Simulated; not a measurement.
```xyz
9

C     0.1751    0.9525   -0.8487
C     0.2560   -0.4336   -0.4345
C     0.3500   -1.6040   -0.1501
In   -0.7543   -1.0232    2.3905
H     0.5578    1.0590   -1.8678
H    -0.8569    1.3038   -0.8191
H     0.7594    1.5883   -0.1825
H     0.4824   -2.6523   -0.0173
H    -0.8810    0.7633    1.9124
```

Geometry: PBE0-D4/def2-TZVP; core potentials replace the inner electrons of In.

The calculation used RKS PBE0-D4/def2-TZVPP.

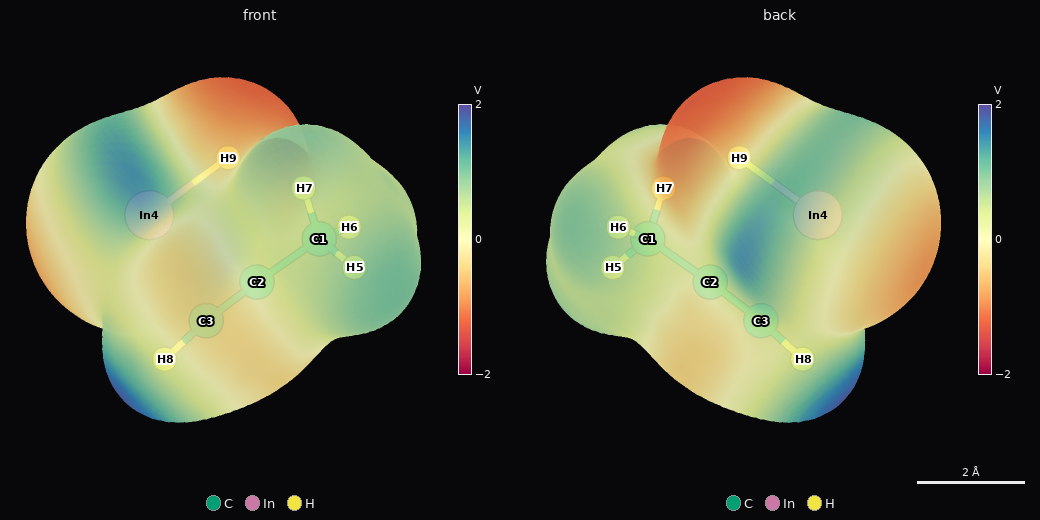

C₃H₅In. The molecular electrostatic potential painted on the density surface at 0.002 e/bohr³, seen from the front and from behind; the colour scale runs from red (negative) to blue (positive).

**Describe the electrostatic potential map.**

The most negative region (about −1.2 V) lies over H9, the most positive (about +1.8 V) over H8.

Timing: the PBE0-D4/def2-TZVPP single point behind this (9 atoms in its input) took 3.1 s of wall time on 2 threads of Arm Neoverse V2. The host was shared with other jobs. The program was a development build.
